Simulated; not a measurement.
# Emission and its phonon sideband

A model of a colour centre with displaced harmonic modes; the modes are chosen for illustration and stand for no material. The left panel shows three vibrations and how strongly an electronic transition excites each, the right one the spectrum that follows, at 0 K and 400 K. The transition without any vibration lies at 4.629 eV (dashed).

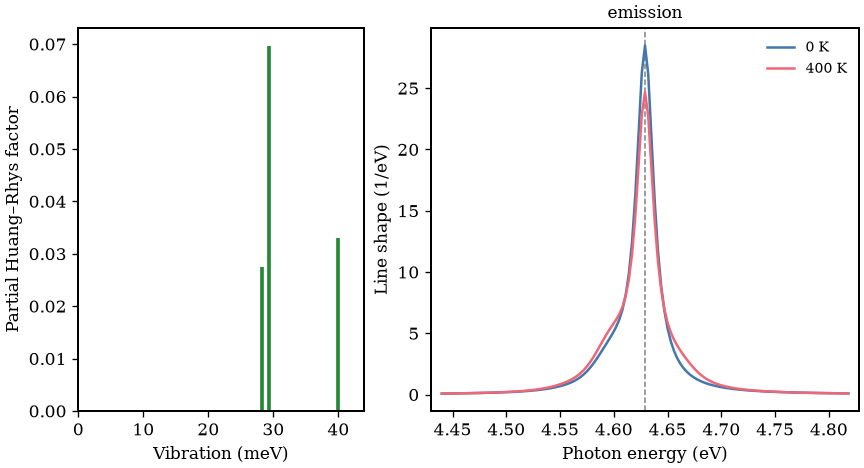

The Huang–Rhys factors add up to 0.13, the mean number of quanta that the transition leaves behind at low temperature. The mode at 29.4 meV carries the largest part of the relaxation energy, which is 0.00 eV in all. At absolute zero the zero-phonon line has a share exp(−0.13) = 0.88 of the line shape, before the factor of the photon energy that emission and absorption add; the rest makes the sideband. Between 0 K and 400 K the highest point of the emission moves by 0 meV.

Unless a measurement is named, the values are calculated.

Measured cost: 0.12 s on 1 thread of Arm Neoverse N1, shared host (sum-sidebands (post-processing)).
